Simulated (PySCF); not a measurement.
C7H13, doublet, SMILES `CC(C)C1[CH]CC1`.

Level of theory: ωB97X/def2-SVP (PySCF), at a geometry from GFN2-xTB. No frequency check shows the geometry to be a minimum. The stability of the open-shell solution wasn't checked. GFN2-xTB doesn't know the spin state, so this open-shell geometry is rough.

Cartesian coordinates (Å):

```
C1       1.8441    1.2463   -0.0081
C2       1.0308   -0.0001    0.3296
C3       1.8377   -1.2614    0.0366
C4      -0.2861   -0.0089   -0.4696
C5      -1.2755   -1.0626   -0.1351
C6      -2.3304   -0.1043    0.2665
C7      -1.3450    1.0375   -0.0498
H8       1.2681    2.1488    0.1814
H9       2.1313    1.2376   -1.0578
H10      2.7492    1.2839    0.5943
H11      0.7803    0.0165    1.3960
H12      2.7628   -1.2620    0.6092
H13      1.2690   -2.1492    0.3003
H14      2.0884   -1.3145   -1.0210
H15     -0.0205    0.0367   -1.5352
H16     -1.2661   -2.1300   -0.2226
H17     -3.2377   -0.1176   -0.3475
H18     -2.6516   -0.1626    1.3124
H19     -1.6656    1.7036   -0.8474
H20     -1.0615    1.6297    0.8172
```

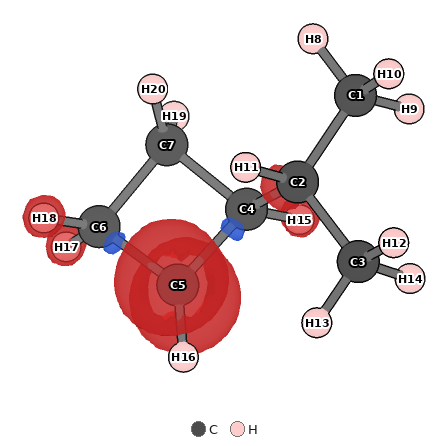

Spin density ρα − ρβ at ±0.05 e/Å³ (red: excess α, blue: excess β).

Where is the unpaired spin?

Hirshfeld spin populations: C5 +0.69, C6 +0.05, H16 +0.05 and C4 +0.04. ⟨S²⟩ = 0.76, as for a pure state.

Cost: the PySCF run behind this (20 atoms in its input) took 1.9 min on one thread of AMD EPYC (Zen 3). The host was shared, so the time is rough.
